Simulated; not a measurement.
# TiSi4Mo: further runs on a relaxed guess, part 2 of 2

This session takes a relaxed cell of TiSi4Mo and sets out to get its elastic tensor and see how the gap depends on the functional.

DFT PBE, scalar-relativistic, plane waves, PAW.

## Step 3: The same geometry with r2SCAN

Contents of input.yaml:

```yaml
crystal:
  lattice:
    - [3.2043809793, 0.0, 0.0]
    - [0.0, 3.2043809793, 0.0]
    - [0.0, 0.0, 8.1209861514]
  atoms:
    - { symbol: Ti, position: [0.0, 0.0, 0.0] }
    - { symbol: Si, position: [0.0, 0.0, 0.3363212888] }
    - { symbol: Si, position: [0.5, 0.5, 0.8266881374] }
    - { symbol: Si, position: [0.0, 0.0, 0.6636787112] }
    - { symbol: Si, position: [0.5, 0.5, 0.1733118626] }
    - { symbol: Mo, position: [0.5, 0.5, 0.5] }
basis:
  ecutwfc: 500
kpoints:
  mp_grid: { grid: [12, 12, 6] }
  band_path:
    path:
      - [[0.0, 0.0, 0.0], [0.0, 0.5, 0.0], [0.5, 0.5, 0.0], [0.0, 0.0, 0.0], [0.0, 0.0, 0.5], [0.0, 0.5, 0.5], [0.5, 0.5, 0.5], [0.0, 0.0, 0.5]]
      - [[0.0, 0.5, 0.0], [0.0, 0.5, 0.5]]
      - [[0.5, 0.5, 0.0], [0.5, 0.5, 0.5]]
    npoints: 14
hamiltonian:
  xc: r2scan
scf:
  occupations: { method: gaussian, width: 0.1 }
  n_extra_bands: 15
output:
  forces: true
  stress: true
  eigenvalues: true
  populations: true
  dos: { projected: true, de: 0.02, nscf_kmesh: { grid: [15, 15, 8] } }
  bader: true
```

The run is started by

```bash
> dft run input.yaml --threads 1 --pin off --max-ram 2560MiB --backend cpu --events-out ev --progress --plain --runs-dir out
```

The program printed:

```text
Warning: RAYON_NUM_THREADS=1 ignored (pool sized by the plan → 1); use --threads N
scf.n_extra_bands = 15 over 21 filled bands (N_el = 42.0): the run solves 36 bands
Engine: dft, x86_64-unknown-linux-gnu
Pseudopotentials: kind: paw
Pseudopotential: Ti, paw, valence charge 12, recommended cutoff 500 eV (meta_gga), Ti.paw
Pseudopotential: Si, paw, valence charge 4, recommended cutoff 500 eV (meta_gga), Si.paw
Pseudopotential: Mo, paw, valence charge 14, recommended cutoff 500 eV (meta_gga), Mo.paw
Functional definition: r2SCAN
  parameter k0 = 0.174
  parameter k1 = 0.065
  parameter a1 = 4.9479
  exchange = r2scan_x(k0 = k0, k1 = k1, a1 = a1)
  correlation = r2scan_c
Crystal: 6 atoms, lattice volume = 83.387 Å³
Basis set: ecut = 500 eV, 2081 PW (Γ), exchange–correlation on 96×96×240 points (64 copies of the dense FFT grid, shifted against one another)
Bands: 36, of which v1, the nominal top of the filled ones, is band 21 counted from 1 (20 counted from 0)
Symmetry: 16 space group operations
Space group: P4/mmm (ITA 123), of the structure as read, at distance tolerance 4.4e-5 Å
k-points: 112 of 864
Non-local potential: Ti, projectors of the file, l = 0: 3, l = 1: 2, l = 2: 3, l = 3: 1
Non-local potential: Si, projectors of the file, l = 0: 2, l = 1: 2, l = 2: 2
Non-local potential: Mo, projectors of the file, l = 0: 3, l = 1: 2, l = 2: 2, l = 3: 1
PAW form: soft (Blöchl's): semilocal exchange-correlation on the pseudo side does not see the compensation charge
PAW frozen core: Ti, regenerated for the run's functional (the file was generated under x = pbe(κ = 0.804, μ = 0.2195149727645171), c = pbe(β = 0.06672455060314922))
PAW frozen core: Si, regenerated for the run's functional (the file was generated under x = pbe(κ = 0.804, μ = 0.2195149727645171), c = pbe(β = 0.06672455060314922))
PAW frozen core: Mo, regenerated for the run's functional (the file was generated under x = pbe(κ = 0.804, μ = 0.2195149727645171), c = pbe(β = 0.06672455060314922))
PAW one-centre angular grid: Ti, 590 points (default); XC on 160 Gauss nodes
PAW one-centre angular grid: Si, 302 points (default); XC on 160 Gauss nodes
PAW one-centre angular grid: Mo, 590 points (default); XC on 160 Gauss nodes
Initial density: superposition of atomic densities (neutral atoms: chi_scale 0, normalization atom), corrected by the library's trained network
Initial wavefunctions: pseudopotential atomic-orbital guess
Functional: x = r2scan, c = r2scan; τ floored in thin density (d = 2e-4 eV/Å³)
SCF iter   1: F=—  HF=-10030.642565 eV  |F-HF|=—  |Δ(HF+E_count)|=         —  Δρ=1.48e-2  dr2=7.14e-1  dr2_τ=5.48e-2  ethr=1.77e-3  ⟨swp⟩=5.1  Hψ=17294  notcnv=0  defer=150
preconditioner: auto → Kerker (q_TF=auto, 2.434 Å⁻¹)  [metal: Δε(μ)=0.012 eV  Ē_g=9.512 eV  σ=0.100 eV  W_gap=0.07  n_scr=18 (ndim 8)  ℏωp=20.7 eV  f_vac=0.000  D(μ)=2.13/eV (n_scr^D=16)]
SCF iter   2: F=—  HF=-10030.683631 eV  |F-HF|=—  |Δ(HF+E_count)|=   4.11e-2  Δρ=7.58e-3  dr2=5.76e-2  dr2_τ=8.96e-3  ethr=1.70e-3  ⟨swp⟩=2.0  Hψ=5743  notcnv=0  defer=836
SCF iter   3: F=—  HF=-10030.679666 eV  |F-HF|=—  |Δ(HF+E_count)|=   3.97e-3  Δρ=3.67e-3  dr2=5.09e-2  dr2_τ=8.20e-4  ethr=1.37e-4  ⟨swp⟩=2.6  Hψ=5253  notcnv=0  defer=838
SCF iter   4: F=—  HF=-10030.675171 eV  |F-HF|=—  |Δ(HF+E_count)|=   4.49e-3  Δρ=9.54e-4  dr2=8.85e-4  dr2_τ=2.91e-4  ethr=1.21e-4  ⟨swp⟩=1.7  Hψ=3622  notcnv=0  defer=838
SCF iter   5: F=—  HF=-10030.675099 eV  |F-HF|=—  |Δ(HF+E_count)|=   7.21e-5  Δρ=3.73e-4  dr2=8.86e-5  dr2_τ=5.13e-6  ethr=2.11e-6  ⟨swp⟩=2.2  Hψ=4368  notcnv=0  defer=838
SCF iter   6: F=—  HF=-10030.675132 eV  |F-HF|=—  |Δ(HF+E_count)|=   3.39e-5  Δρ=9.31e-5  dr2=1.56e-5  dr2_τ=3.04e-7  ethr=2.11e-7  ⟨swp⟩=2.0  Hψ=5416  notcnv=0  defer=838
SCF iter   7: F=—  HF=-10030.675133 eV  |F-HF|=—  |Δ(HF+E_count)|=   6.03e-7  Δρ=3.21e-5  dr2=2.28e-6  dr2_τ=6.92e-8  ethr=3.72e-8  ⟨swp⟩=2.3  Hψ=3972  notcnv=0  defer=838
SCF iter   8: F=—  HF=-10030.675133 eV  |F-HF|=—  |Δ(HF+E_count)|=   1.09e-7  Δρ=1.31e-5  dr2=3.56e-7  dr2_τ=3.48e-9  ethr=5.42e-9  ⟨swp⟩=1.0  Hψ=3199  notcnv=0  defer=838
SCF iter   9: F=-10030.675133 eV  HF=-10030.675133 eV  |F-HF|=1.04e-9  |Δ(HF+E_count)|=  4.29e-10  Δρ=1.36e-6  dr2=1.36e-9  dr2_τ=1.36e-10  ethr=2.38e-10  ⟨swp⟩=9.7  Hψ=18290  notcnv=0
SCF 1 converged in 9 iterations: F = -10030.675133 eV  dr2 = 1.36e-9
NSCF: frozen V_eff on 129 k-points
NSCF: frozen V_eff on 180 k-points
SCF converged after 9 iterations
Free energy (F): -10030.675133 eV
Harris-Foulkes:  -10030.675133 eV  (|F-HF|=1.04e-9)
Internal energy: -10030.663935 eV  (E = F + TS)
E sigma→0 (E₀):  -10030.669534 eV
Entropy (-TS):   -0.011198 eV (-1.866 meV/atom)
Fermi energy:    13.815104 eV
--- Per-component energies (eV) ---
  E_band       = -198.497896
  E_kinetic    = 886.988372
  E_local      = -2205.201955  (includes V_loc(G=0)·N_el)
  E_nonlocal   = 245.033733
  E_hartree    = 886.792049
  E_xc         = -484.289137
  E_vxc        = -599.601071  (∫ρ·V_xc dr)
  E_paw        = -6351.373095  (= ΣΔE_a)
  E_vpaw       = -334.316882  (= ΣTr[D̂ρ^β])
  E_aug_tail   = 0.000114  (compensation charges beyond the density's cutoff)
  E_vtau       = 35.015219  (kinetic-family band-sum trace: ∫τ·v_τ [+ j·A + Jᵃ·Aᵃ] dr)
  E_ewald      = -3007.833623
  E_core_change = -0.780393  (= ΣΔE_core)
  E_smearing   = -0.011198  (= −TS)
  E_closure    = -0.000000  (closes the sum)
  Σ components = -10030.675133   (vs F -10030.675133, Δ=0.00e0)
--- Forces (eV/Å), atoms counted from 1 ---
  atom   1  Ti    -0.00000000     0.00000000     0.00000000
  atom   2  Si    -0.00000000     0.00000000     0.07236164
  atom   3  Si     0.00000000     0.00000000    -0.08624816
  atom   4  Si     0.00000000     0.00000000    -0.07236164
  atom   5  Si    -0.00000000     0.00000000     0.08624816
  atom   6  Mo     0.00000000    -0.00000000    -0.00000000
  max |Σ_I F_I| component: 1.39e-17 eV/Å
--- Stress (GPa, compression-positive) ---
       -2.781114       0.000000       0.000000
        0.000000      -2.781114      -0.000000
        0.000000      -0.000000      -3.667965
  P = ⅓ Tr σ = -3.0767 GPa (-30.767 kbar)
--- Band table (eV; the first three rows and the last of 112) ---
  k-point 0: bands = ["-48.6349", "-44.7980", "-22.0649", "-21.9399", "-21.9399", "-20.0640", "-19.9591", "-19.9591", "0.3351", "1.9479", "4.0815", "8.1504", "10.1785", "10.8161", "11.9403", "11.9403", "12.6955", "13.0072", "13.8688", "13.8688", "14.6114", "14.6114", "14.6355", "16.2580", "17.5766", "17.7795", "18.1526", "18.2837", "18.2837", "18.6794", "19.0135", "19.0135", "19.5826", "20.2014", "23.0327", "24.0510"]
  k-point 1: bands = ["-48.6349", "-44.7980", "-22.0649", "-21.9399", "-21.9399", "-20.0640", "-19.9591", "-19.9591", "0.3987", "1.7534", "4.3626", "7.7148", "10.5785", "10.8196", "11.9675", "11.9675", "12.7301", "12.9919", "13.6360", "13.6360", "14.6357", "14.9434", "14.9434", "16.2574", "17.0682", "17.7611", "17.7611", "17.8643", "17.9069", "18.7988", "19.5416", "19.5416", "19.9775", "20.1474", "23.1070", "23.1070"]
  k-point 2: bands = ["-48.6349", "-44.7980", "-22.0649", "-21.9399", "-21.9399", "-20.0641", "-19.9591", "-19.9591", "0.5789", "1.3692", "4.9964", "6.9028", "10.8267", "11.2209", "12.0297", "12.0297", "12.8066", "12.9616", "13.3388", "13.3388", "14.6362", "15.5536", "15.5536", "16.2563", "16.5697", "16.9491", "17.0075", "17.0075", "18.2600", "19.4568", "19.5374", "20.3052", "20.3052", "20.4761", "22.2059", "22.2059"]
  k-point 111: bands = ["-48.5960", "-44.7692", "-22.1657", "-22.1657", "-22.0002", "-20.1068", "-20.1068", "-20.0205", "4.9030", "6.2559", "7.6509", "7.6509", "7.8354", "8.2028", "8.2028", "8.2922", "11.1832", "11.6192", "11.9502", "11.9502", "12.7257", "12.7257", "14.3687", "15.0879", "16.6440", "17.3608", "18.0618", "18.0618", "18.2022", "18.2022", "18.5373", "18.6745", "19.3808", "19.8725", "24.4120", "24.4761"]
--- Löwdin populations: 6 sites ---
  site symbol       q [e]
     0     Ti     11.5498
     1     Si      3.9044
     2     Si      4.0763
     3     Si      3.9044
     4     Si      4.0763
     5     Mo     14.0118
  spilling = 0.011355 (of n_electrons = 42.000000)
--- Bader charges: 6 sites ---
  site symbol  charge [e]  shift [e]
     0     Ti      1.2535     0.0062
     1     Si     -0.1995     0.0010
     2     Si     -0.5467     0.0021
     3     Si     -0.1991     0.0010
     4     Si     -0.5466     0.0021
     5     Mo      0.2384     0.0039
  estimated error of the sums over rays = 8.0e-4 e
```

Wall time 2.9 min (1 thread of Intel Xeon Platinum 8375C at 2.90GHz (Ice Lake), shared host); peak memory 0.84 GiB.

Per atom:

```
atom  Löwdin electrons  Bader charge (e)  Bader volume (Å³)
 Ti1             11.55             +1.25                9.9
 Si2              3.90             -0.20               13.7
 Si3              4.08             -0.55               15.8
 Si4              3.90             -0.20               13.7
 Si5              4.08             -0.55               15.8
 Mo6             14.01             +0.24               14.5
```

The Löwdin counts miss 0.48 of the 42 electrons, which the atomic orbitals do not span, so they are no charges.

bands.tsv at the labelled points (eV, zero at the Fermi level; the bands nearest the Fermi level):

| point | band 18 | band 19 | band 20 | band 21 | band 22 | band 23 | band 24 | band 25 |
| --- | --- | --- | --- | --- | --- | --- | --- | --- |
| Γ | -0.81 | 0.05 | 0.05 | 0.80 | 0.80 | 0.82 | 2.44 | 3.76 |
| X | -1.65 | -1.31 | -0.35 | -0.11 | 1.29 | 2.40 | 2.89 | 3.97 |
| M | -3.57 | -2.02 | -2.02 | -0.93 | -0.93 | 2.83 | 3.17 | 3.22 |
| Γ | -0.81 | 0.05 | 0.05 | 0.80 | 0.80 | 0.82 | 2.44 | 3.76 |
| Z | -0.87 | -0.60 | -0.60 | 0.82 | 2.38 | 2.38 | 2.44 | 2.51 |
| R | -1.93 | -0.80 | -0.63 | 0.31 | 1.48 | 2.77 | 3.42 | 3.77 |
| A | -2.20 | -1.86 | -1.86 | -1.09 | -1.09 | 0.55 | 1.27 | 2.83 |
| Z | -0.87 | -0.60 | -0.60 | 0.82 | 2.38 | 2.38 | 2.44 | 2.51 |
| X | -1.65 | -1.31 | -0.35 | -0.11 | 1.29 | 2.40 | 2.89 | 3.97 |
| R | -1.93 | -0.80 | -0.63 | 0.31 | 1.48 | 2.77 | 3.42 | 3.77 |
| M | -3.57 | -2.02 | -2.02 | -0.93 | -0.93 | 2.83 | 3.17 | 3.22 |
| A | -2.20 | -1.86 | -1.86 | -1.09 | -1.09 | 0.55 | 1.27 | 2.83 |

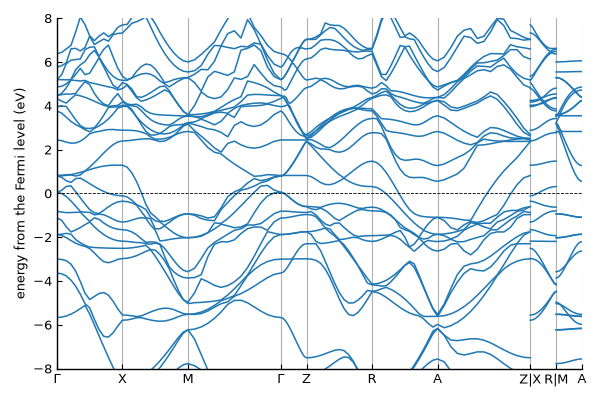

Bands along the path. Deeper bands lie below the window drawn.

Counts of states by energy window (eV from the Fermi level), total and by projection:

```csv
from,to,total,Ti 3d,Si 3s,Si 3p,Mo 4d
-8,-7,1.29,0.08,0.53,0.45,0.18
-7,-6,1.07,0.07,0.31,0.46,0.16
-6,-5,2.13,0.12,0.16,1.42,0.30
-5,-4,1.80,0.11,0.22,1.09,0.29
-4,-3,2.41,0.16,0.34,0.99,0.73
-3,-2,3.72,0.27,0.29,1.60,1.36
-2,-1,4.98,0.95,0.23,2.06,1.52
-1,0,3.15,1.26,0.14,0.91,0.70
0,1,1.71,0.81,0.07,0.38,0.39
1,2,1.81,0.66,0.18,0.46,0.43
2,3,3.68,1.14,0.43,0.74,1.14
3,4,4.53,1.75,0.60,1.06,0.66
4,5,4.61,1.13,0.49,1.38,0.55
5,6,3.39,0.46,0.34,1.37,0.29
```

Below -8 eV lie 21 or so more states.

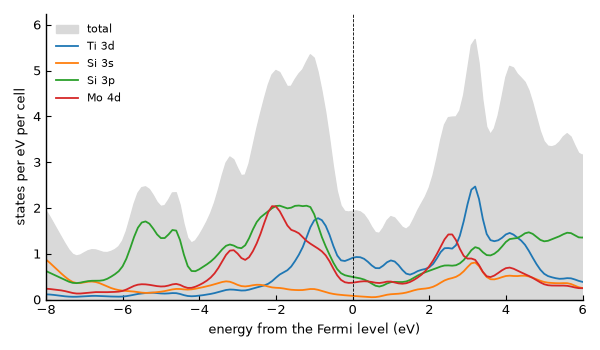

Total and projected density of states, smoothed over about 0.40 eV.

## Step 4: Changing settings: ecutrho_ratio 4, mp_grid.grid [15, 15, 8], occupations.method fermi_dirac, occupations.width 0.3

Contents of input.yaml:

```yaml
crystal:
  lattice:
    - [3.2043809793, 0.0, 0.0]
    - [0.0, 3.2043809793, 0.0]
    - [0.0, 0.0, 8.1209861514]
  atoms:
    - { symbol: Ti, position: [0.0, 0.0, 0.0] }
    - { symbol: Si, position: [0.0, 0.0, 0.3363212888] }
    - { symbol: Si, position: [0.5, 0.5, 0.8266881374] }
    - { symbol: Si, position: [0.0, 0.0, 0.6636787112] }
    - { symbol: Si, position: [0.5, 0.5, 0.1733118626] }
    - { symbol: Mo, position: [0.5, 0.5, 0.5] }
basis:
  ecutwfc: 500
  ecutrho_ratio: 4
kpoints:
  mp_grid: { grid: [15, 15, 8] }
hamiltonian:
  xc: r2scan
scf:
  occupations: { method: fermi_dirac, width: 0.3 }
output:
  forces: true
  eigenvalues: true
  stress: true
```

The run is started by

```bash
> dft run input.yaml --threads 1 --pin off --max-ram 2560MiB --backend cpu --events-out ev --progress --plain --runs-dir out
```

The program printed (excerpt; [...] marks lines left out):

```text
Warning: RAYON_NUM_THREADS=1 ignored (pool sized by the plan → 1); use --threads N
band count auto-derived: 29 (N_el = 42.0; filled up to band 21; 27 by the electrons, moments and atoms)
[...]
[... 5 set-up lines as earlier in the session ...]
[...]
Crystal: 6 atoms, lattice volume = 83.387 Å³
Basis set: ecut = 500 eV, 2081 PW (Γ), exchange–correlation on 96×96×240 points (64 copies of the dense FFT grid, shifted against one another)
Bands: 29, of which v1, the nominal top of the filled ones, is band 21 counted from 1 (20 counted from 0)
[... 1 set-up line as earlier in the session ...]
[...]
SCF converged after 9 iterations
Free energy (F): -10030.985073 eV
[...]
E sigma→0 (E₀):  -10030.651087 eV
Entropy (-TS):   -0.667971 eV (-111.329 meV/atom)
Fermi energy:    13.887161 eV
[...]
--- Forces (eV/Å), atoms counted from 1 ---
  atom   1  Ti    -0.00000000     0.00000000     0.00000000
  atom   2  Si    -0.00000000     0.00000000     0.05347745
  atom   3  Si     0.00000000     0.00000000    -0.03774875
  atom   4  Si     0.00000000     0.00000000    -0.05347745
  atom   5  Si    -0.00000000     0.00000000     0.03774875
  atom   6  Mo     0.00000000    -0.00000000    -0.00000000
[...]
--- Stress (GPa, compression-positive) ---
       -1.746686       0.000000       0.000000
        0.000000      -1.746686      -0.000000
        0.000000      -0.000000      -3.564702
  P = ⅓ Tr σ = -2.3527 GPa (-23.527 kbar)
--- Band table (eV; the first three rows and the last of 180) ---
[...]
```

It took 52 s on 1 thread of Intel Xeon Platinum 8375C at 2.90GHz (Ice Lake), shared host; peak memory 0.82 GiB.

```
    run     ending        energy change  pressure (GPa)  gap (eV)  force (eV/Å)  cycles     time
 step 3  converged                    0            -3.1      0.00          0.09       9  2.9 min
variant  converged  +3.1 meV/atom (σ→0)            -2.4      0.00          0.05       9     52 s
```

Changing the k-point mesh and smearing moves the energy by +3.1 meV/atom (σ→0 values), and the pressure goes from -3.1 to -2.4 GPa and the largest force goes from 0.09 to 0.05 eV/Å. More than one kind of setting changed, and this run alone doesn't tell their shares apart. These settings are too coarse to quote as the system's properties.

## Step 5: Comparison of the levels of theory

```
 level  gap (eV)  pressure (GPa)  CPU time  against the first
   PBE      0.00             0.0      98 s                × 1
r2SCAN      0.00            -3.1   2.9 min              × 1.8
```

All at the geometry relaxed with the first.

## Step 6: Outcome

This closing draws on all 2 parts.

| quantity | value |
| --- | --- |
| C11, C12, C44 (relaxed-ion) | 250, 149, 178 GPa |
| C33, C13, C66 (relaxed-ion) | 345, 89, 155 GPa |
| B, G, E (Hill) (relaxed-ion) | 166, 123, 296 GPa |
| Poisson ratio (relaxed-ion) | 0.20 |
| Debye temperature | 672 K |
| gap (r2SCAN) | none (metal) |
| states at the Fermi level (r2SCAN) | 1.96 per eV per cell |
| Bader charges (r2SCAN) | Ti +1.25, Si -0.55 to -0.20, Mo +0.24 e |

What this shows: It is stable against strain: the least eigenvalue of C is 102 GPa. By Pugh's rule of thumb B/G = 1.35 (under 1.75) points to a brittle solid; Young's modulus ranges from about 158 to 383 GPa with direction. All levels find a metal. At this fixed cell r2SCAN gives -3.1 GPa, so it would relax to a smaller volume.
